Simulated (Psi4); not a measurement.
## AlHCl: geometry relaxation (part 1 of 4)

The run: geometry relaxation of AlHCl, multiplicity 2. Method and program: MP2/def2-TZVP, UHF (Psi4 1.11).

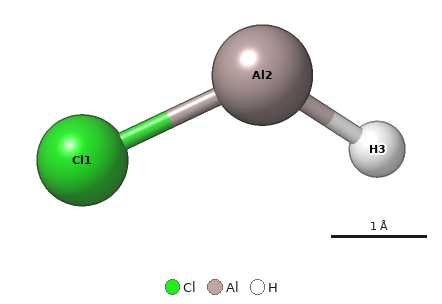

Fig. 1: The input geometry (ball-and-stick view, seen at a tilt; atoms are numbered from 1 in the order of the input). Sticks mark near contacts. Bond lengths as drawn: Al–Cl 2.10 Å and Al–H 1.58 Å.

Input file (alclh.dat):
```
memory 1600 MB

molecule m {
  0 2
  Cl    -2.499300    -1.527200    -0.126900
  Al    -0.425400    -1.314700     0.144500
  H      0.379500    -2.632000     0.480000
  symmetry c1
}

set {
  basis           def2-TZVP
  reference       uhf
  geom_maxiter    50
  num_frozen_docc 10
}

e_tot, wfn = optimize("mp2", return_wfn=True)
```

Run on 1 thread of Intel Xeon @ 2.90GHz (Ice Lake), 32 GiB of memory available, shared host.

Launch command:
```bash
psi4 -i alclh.dat -o alclh.out -n 1
```

Output:
```
Psi4 1.11 release

gradient() will perform analytic gradient computation.
    For method 'MP2', SCF Algorithm Type (re)set to DISK_DF.

   => Loading Basis Set <=

    Name: DEF2-TZVP
    Role: ORBITAL
    Keyword: BASIS

         ---------------------------------------------------------
                                   SCF
                              UHF Reference
                        1 Threads,   1525 MiB Core
         ---------------------------------------------------------

  ==> Geometry <==

    Molecular point group: c1
    Full point group: Cs

    Geometry (in Angstrom), charge = 0, multiplicity = 2:

       Center              X                  Y                   Z               Mass
    ------------   -----------------  -----------------  -----------------  -----------------
         CL          -0.051963448536     0.944757819631    -0.000000000000    34.968852682000
         AL           0.113685330240    -1.151056080049     0.000000000000    26.981538530000
         H           -1.240595243702    -1.964461069611     0.000000000000     1.007825032230

  Running in c1 symmetry.

  Rotational constants: A =      8.96067  B =      0.23756  C =      0.23142 [cm^-1]
  Rotational constants: A = 268634.02162  B =   7121.72723  C =   6937.79997 [MHz]
  Nuclear repulsion =   62.844484275815866

  Charge       = 0
  Multiplicity = 2
  Electrons    = 31
  Nalpha       = 16
  Nbeta        = 15

  ==> Algorithm <==

  SCF Algorithm Type is DISK_DF.
  DIIS enabled.
  MOM disabled.
  Fractional occupation disabled.
  Guess Type is SAD.
  Energy threshold   = 1.00e-10
  Density threshold  = 1.00e-10
  Integral threshold = 1.00e-12

  ==> Primary Basis <==

  Basis Set: DEF2-TZVP
    Blend: DEF2-TZVP
    Number of shells: 30
    Number of basis functions: 80
    Number of Cartesian functions: 90
    Spherical Harmonics?: true
    Max angular momentum: 3

   => Loading Basis Set <=

    Name: (DEF2-TZVP AUX)
    Role: JKFIT
    Keyword: DF_BASIS_SCF

  ==> Integral Setup <==

  ==> DiskDFJK: Density-Fitted J/K Matrices <==

    J tasked:                  Yes
    K tasked:                  Yes
    wK tasked:                  No
    Integrals threads:           1
    Memory [MiB]:             1144
    Algorithm:                Core
    Integral Cache:           SAVE
    Schwarz Cutoff:          1E-12
    Fitting Condition:       1E-10

   => Auxiliary Basis Set <=

  Basis Set: (DEF2-TZVP AUX)
    Blend: DEF2-UNIVERSAL-JKFIT
    Number of shells: 82
    Number of basis functions: 274
    Number of Cartesian functions: 330
    Spherical Harmonics?: true
    Max angular momentum: 4

  Minimum eigenvalue in the overlap matrix is 1.0538672622E-02.
  Reciprocal condition number of the overlap matrix is 2.6231032293E-03.
    Using symmetric orthogonalization.

  ==> Pre-Iterations <==

  SCF Guess: Superposition of Atomic Densities via on-the-fly atomic UHF (no occupation information).

   -------------------------
    Irrep   Nso     Nmo
   -------------------------
     A         80      80
   -------------------------
    Total      80      80
   -------------------------

  ==> Iterations <==

                           Total Energy        Delta E     RMS |[F,P]|

   @DF-UHF iter SAD:  -701.49885436686179   -7.01499e+02   0.00000e+00
   @DF-UHF iter   1:  -702.02994995285906   -5.31096e-01   2.85939e-03 DIIS/ADIIS
   @DF-UHF iter   2:  -702.05052942058614   -2.05795e-02   1.06634e-03 DIIS/ADIIS
   @DF-UHF iter   3:  -702.05354175670391   -3.01234e-03   2.21569e-04 DIIS/ADIIS
   @DF-UHF iter   4:  -702.05405674429937   -5.14988e-04   7.72933e-05 DIIS
   @DF-UHF iter   5:  -702.05413253547556   -7.57912e-05   2.34988e-05 DIIS
   @DF-UHF iter   6:  -702.05413936482864   -6.82935e-06   9.33501e-06 DIIS
   @DF-UHF iter   7:  -702.05414071697783   -1.35215e-06   4.22191e-06 DIIS
   @DF-UHF iter   8:  -702.05414108502748   -3.68050e-07   1.70519e-06 DIIS
   @DF-UHF iter   9:  -702.05414115580982   -7.07823e-08   5.73170e-07 DIIS
   @DF-UHF iter  10:  -702.05414116319912   -7.38930e-09   1.83260e-07 DIIS
   @DF-UHF iter  11:  -702.05414116373890   -5.39785e-10   6.07878e-08 DIIS
   @DF-UHF iter  12:  -702.05414116379291   -5.40012e-11   1.81459e-08 DIIS
   @DF-UHF iter  13:  -702.05414116379757   -4.66116e-12   6.46758e-09 DIIS
   @DF-UHF iter  14:  -702.05414116379802   -4.54747e-13   1.42575e-09 DIIS
   @DF-UHF iter  15:  -702.05414116379814   -1.13687e-13   4.30597e-10 DIIS
   @DF-UHF iter  16:  -702.05414116379791    2.27374e-13   1.44147e-10 DIIS
   @DF-UHF iter  17:  -702.05414116379848   -5.68434e-13   5.19719e-11 DIIS
  Energy and wave function converged.

  ==> Post-Iterations <==

   @Spin Contamination Metric:   6.067832870E-03
   @S^2 Expected:                7.500000000E-01
   @S^2 Observed:                7.560678329E-01
   @S   Expected:                5.000000000E-01
   @S   Observed:                5.000000000E-01

    Orbital Energies [Eh]
    ---------------------

    Alpha Occupied:

       1A   -104.815126     2A    -58.521041     3A    -10.544985
       4A     -8.012578     5A     -8.010587     6A     -8.010450
       7A     -4.935140     8A     -3.250179     9A     -3.246211
      10A     -3.244740    11A     -1.077975    12A     -0.583787
      13A     -0.497147    14A     -0.467328    15A     -0.466210
      16A     -0.320262

    Alpha Virtual:

      17A      0.022958    18A      0.105962    19A      0.147904
      20A      0.212065    21A      0.239217    22A      0.256239
      23A      0.271350    24A      0.284520    25A      0.288779
      26A      0.311093    27A      0.359880    28A      0.381402
      29A      0.507536    30A      0.522135    31A      0.561704
      32A      0.589094    33A      0.625880    34A      0.679556
      35A      0.720572    36A      0.720575    37A      0.738085
      38A      0.862750    39A      0.894138    40A      0.899845
      41A      0.913568    42A      0.933688    43A      0.945868
      44A      0.970864    45A      0.991985    46A      1.092697
      47A      1.170936    48A      1.182081    49A      1.232721
      50A      1.346948    51A      2.024075    52A      2.070080
      53A      2.129270    54A      2.135898    55A      2.148373
      56A      2.180476    57A      2.231810    58A      2.235998
      59A      2.252340    60A      2.297537    61A      2.405456
      62A      2.421570    63A      2.433547    64A      2.473920
      65A      2.526783    66A      2.576468    67A      2.584060
      68A      2.654754    69A      2.702484    70A      2.755682
      71A      2.972095    72A      3.159718    73A      7.579976
      74A      9.834060    75A      9.884525    76A     10.029981
      77A     11.508066    78A     11.519531    79A     11.770162
      80A     25.540744

    Beta Occupied:

       1A   -104.814216     2A    -58.515941     3A    -10.544040
       4A     -8.010346     5A     -8.010196     6A     -8.008826
       7A     -4.926085     8A     -3.242612     9A     -3.241694
      10A     -3.235177    11A     -1.071311    12A     -0.556663
      13A     -0.472662    14A     -0.466978    15A     -0.449394

    Beta Virtual:

      16A      0.026280    17A      0.050808    18A      0.122907
      19A      0.167175    20A      0.231955    21A      0.263244
      22A      0.293773    23A      0.296538    24A      0.301016
      25A      0.304698    26A      0.332538    27A      0.379587
      28A      0.398062    29A      0.521445    30A      0.524992
      31A      0.571274    32A      0.603177    33A      0.631059
      34A      0.690684    35A      0.725062    36A      0.736521
      37A      0.744777    38A      0.881367    39A      0.914707
      40A      0.918414    41A      0.941403    42A      0.946938
      43A      0.962629    44A      0.990594    45A      1.004365
      46A      1.108255    47A      1.181112    48A      1.189326
      49A      1.243538    50A      1.350859    51A      2.037762
      52A      2.083372    53A      2.131508    54A      2.146579
      55A      2.158394    56A      2.197578    57A      2.234609
      58A      2.242192    59A      2.257633    60A      2.302803
      61A      2.411599    62A      2.422377    63A      2.438270
      64A      2.476447    65A      2.534434    66A      2.576714
      67A      2.587136    68A      2.658651    69A      2.704595
      70A      2.760713    71A      2.984967    72A      3.165815
      73A      7.589718    74A      9.836992    75A      9.894595
      76A     10.032875    77A     11.508276    78A     11.521024
      79A     11.772223    80A     25.542014

    Final Occupation by Irrep:
              A
    DOCC [    15 ]
    SOCC [     1 ]
    NA   [    16 ]
    NB   [    15 ]

  @DF-UHF Final Energy:  -702.05414116379848

   => Energetics <=

    Nuclear Repulsion Energy =             62.8444842758158657
    One-Electron Energy =               -1098.2273635635935989
    Two-Electron Energy =                 333.3287381239793490
    Total Energy =                       -702.0541411637984766

  UHF NO Occupations:
  HONO-2 :   14  A 1.9996904
  HONO-1 :   15  A 1.9974323
  HONO-0 :   16  A 1.0000000
  LUNO+0 :   17  A 0.0025677
  LUNO+1 :   18  A 0.0003096
  LUNO+2 :   19  A 0.0001193
  LUNO+3 :   20  A 0.0000229

Computation Completed

Properties will be evaluated at   0.000000,   0.000000,   0.000000 [a0]

Properties computed using the SCF density matrix

 Multipole Moments:

 ------------------------------------------------------------------------------------
     Multipole            Electronic (a.u.)      Nuclear  (a.u.)        Total (a.u.)
 ------------------------------------------------------------------------------------

 L = 1.  Multiply by 2.5417464519 to convert [e a0] to [Debye]
 Dipole X            :          1.4285445           -1.2208851            0.2076594
 Dipole Y            :          1.0300422           -1.6389730           -0.6089308
 Dipole Z            :         -0.0000000           -0.0000000           -0.0000000
 Magnitude           :                                                    0.6433655

 ------------------------------------------------------------------------------------

	total time  =          0 seconds =       0.00 minutes
  Constructing Basis Sets for DFOCC...

   => Loading Basis Set <=

    Name: (DEF2-TZVP AUX)
    Role: RIFIT
    Keyword: DF_BASIS_CC

  Module DFOCC Options:
  ----------------------------------------------------------------------------
  ACTIVE                        => (empty)
  BASIS_RELATIVISTIC            => (empty)
  BENCH                         => (empty)
  CC_DIIS_MAX_VECS              => (empty)
  CC_DIIS_MIN_VECS              => (empty)
  CC_LAMBDA                     => (empty)
  CC_MAXITER                    => (empty)
  CC_TYPE                       => (empty)
  CHOLESKY                      => (empty)
  CHOLESKY_TOLERANCE            => (empty)
  CI_TYPE                       => (empty)
  COMPUT_S2                     => (empty)
  CUBEPROP_BASIS_FUNCTIONS      => (empty)
  CUBEPROP_FILEPATH             => (empty)
  CUBEPROP_ISOCONTOUR_THRESHOLD => (empty)
  CUBEPROP_ORBITALS             => (empty)
  CUBEPROP_TASKS                => (empty)
  CUBIC_BASIS_TOLERANCE         => (empty)
  CUBIC_BLOCK_MAX_POINTS        => (empty)
  CUBIC_GRID_OVERAGE            => (empty)
  CUBIC_GRID_SPACING            => (empty)
  CUTOFF                        => (empty)
  DDX                           => (empty)
  DEBUG                         => (empty)
  DERTYPE                       => FIRST           !
  DF_BASIS_CC                   => (empty)
  DIE_IF_NOT_CONVERGED          => (empty)
  DKH_ORDER                     => (empty)
  DOCC                          => (empty)
  DO_DIIS                       => (empty)
  DO_LEVEL_SHIFT                => (empty)
  DO_SCS                        => FALSE           !
  DO_SOS                        => FALSE           !
  E3_SCALE                      => (empty)
  EKT_IP                        => (empty)
  EXTERNAL_POTENTIAL_SYMMETRY   => (empty)
  E_CONVERGENCE                 => 1e-08           !
  FREEZE_CORE                   => (empty)
  FREEZE_CORE_POLICY            => (empty)
  FROZEN_DOCC                   => (empty)
  FROZEN_UOCC                   => (empty)
  HESS_TYPE                     => (empty)
  INTEGRAL_CUTOFF               => (empty)
  INTEGRAL_PACKAGE              => (empty)
  LEVEL_SHIFT                   => (empty)
  LINEQ_SOLVER                  => (empty)
  LITERAL_CFOUR                 => (empty)
  LS_THC_BASIS_TOLERANCE        => (empty)
  LS_THC_DF                     => (empty)
  LS_THC_PRUNING_SCHEME         => (empty)
  LS_THC_RADIAL_POINTS          => (empty)
  LS_THC_SPHERICAL_POINTS       => (empty)
  LS_THC_S_EPSILON              => (empty)
  LS_THC_WEIGHTS_TOLERANCE      => (empty)
  MAT_NUM_COLUMN_PRINT          => (empty)
  MAX_MOGRAD_CONVERGENCE        => (empty)
  MAX_RADIAL_MOMENT             => (empty)
  MBIS_D_CONVERGENCE            => (empty)
  MBIS_MAXITER                  => (empty)
  MBIS_PRUNING_SCHEME           => (empty)
  MBIS_RADIAL_POINTS            => (empty)
  MBIS_SPHERICAL_POINTS         => (empty)
  MOLDEN_WITH_VIRTUAL           => (empty)
  MOLDEN_WRITE                  => (empty)
  MO_DIIS_NUM_VECS              => (empty)
  MO_MAXITER                    => (empty)
  MO_STEP_MAX                   => (empty)
  MP2_AMP_TYPE                  => (empty)
  MP2_OS_SCALE                  => (empty)
  MP2_SOS_SCALE                 => (empty)
  MP2_SOS_SCALE2                => (empty)
  MP2_SS_SCALE                  => (empty)
  MP2_TYPE                      => (empty)
  MP_TYPE                       => (empty)
  NAT_ORBS                      => FALSE           !
  NUM_FROZEN_DOCC               => 10              !
  NUM_FROZEN_UOCC               => (empty)
  NUM_GPUS                      => (empty)
  OCC_ORBS_PRINT                => (empty)
  OEPROP                        => (empty)
  OO_SCALE                      => (empty)
  OPT_METHOD                    => (empty)
  ORBITAL_OPTIMIZER_PACKAGE     => (empty)
  ORB_OPT                       => FALSE           !
  ORB_RESP_SOLVER               => (empty)
  ORTH_TYPE                     => (empty)
  PARENT_SYMMETRY               => (empty)
  PCG_BETA_TYPE                 => (empty)
  PCG_CONVERGENCE               => (empty)
  PCG_MAXITER                   => (empty)
  PCM                           => (empty)
  PE                            => (empty)
  PPL_TYPE                      => (empty)
  PRINT                         => (empty)
  PRINT_NOONS                   => (empty)
  PROPERTIES                    => (empty)
  PROPERTIES_ORIGIN             => (empty)
  PUREAM                        => (empty)
  QCHF                          => (empty)
  QC_MODULE                     => (empty)
  RAS1                          => (empty)
  RAS2                          => (empty)
  RAS3                          => (empty)
  RAS4                          => (empty)
  READ_SCF_3INDEX               => (empty)
  REGULARIZATION                => (empty)
  REG_PARAM                     => (empty)
  RELATIVISTIC                  => (empty)
  REMP_A                        => (empty)
  RESTRICTED_DOCC               => (empty)
  RESTRICTED_UOCC               => (empty)
  RMS_MOGRAD_CONVERGENCE        => (empty)
  R_CONVERGENCE                 => (empty)
  SCF_TYPE                      => DISK_DF         !
  SCREENING                     => (empty)
  SCS_TYPE                      => (empty)
  SOCC                          => (empty)
  SOS_TYPE                      => (empty)
  TRIPLES_IABC_TYPE             => (empty)
  WFN                           => (empty)
  WFN_TYPE                      => DF-OMP2         !
  WRITER_FILE_LABEL             => (empty)
  ZORA_BASIS_TOLERANCE          => (empty)
  ZORA_NR_DEBUG                 => (empty)
  ZORA_PRUNING_SCHEME           => (empty)
  ZORA_RADIAL_POINTS            => (empty)
  ZORA_SPHERICAL_POINTS         => (empty)

	Warning: cc_lambda option is changed to TRUE
	For this residual convergence, default PCG convergence is:     1.00e-07
	For this energy convergence, default residual convergence is:     3.16e-07

 ==============================================================================
 ==============================================================================
 ==============================================================================

                       DF-MP2

 ==============================================================================
 ==============================================================================
 ==============================================================================

	MO spaces...

	 FC   AOCC   BOCC  AVIR   BVIR   FV
	------------------------------------------
	 10     6     5    64     65     0
	Reading DF integrals from disk ...
	Number of basis functions in the DF-HF basis: 274
	Number of basis functions in the DF-CC basis: 241

	Minimum required memory for amplitudes:      3.38 MB

	Computing DF-MP2 energy using SCF MOs (Canonical DF-MP2)...
	=======================================================================
	Nuclear Repulsion Energy (a.u.)    :    62.84448427581587
	DF-HF Energy (a.u.)                :  -702.05414116379848
	REF Energy (a.u.)                  :  -702.05414116379848
	Alpha-Alpha Contribution (a.u.)    :    -0.02926818672137
	Alpha-Beta Contribution (a.u.)     :    -0.18307894743030
	Beta-Beta Contribution (a.u.)      :    -0.02624510137488
	Scaled_SS Correlation Energy (a.u.):    -0.01850442936542
	Scaled_OS Correlation Energy (a.u.):    -0.21969473691636
	DF-SCS-MP2 Total Energy (a.u.)     :  -702.29234033008038
	DF-SOS-MP2 Total Energy (a.u.)     :  -702.29214379545783
	DF-SCS(N)-MP2 Total Energy (a.u.)  :  -702.15184455084784
	DF-MP2 Correlation Energy (a.u.)   :    -0.23859223552655
	DF-MP2 Total Energy (a.u.)         :  -702.29273339932502
	=======================================================================

	Computing unrelaxed response density matrices...

	Forming independent-pairs...
	Number of alpha independent-pairs:1024
	Number of beta independent-pairs :975
	Computing the generalized Fock matrix (GFM)...
	Computing the orbital gradient...
	Forming effective orbital gradient...
	Solving orbital Z-vector equations...
```

Timing: the Psi4 run behind this (3 atoms in its input) took 9.3 s on one thread of Intel Xeon Platinum 8375C (Ice Lake). The machine was shared with other jobs, which can slow a run.
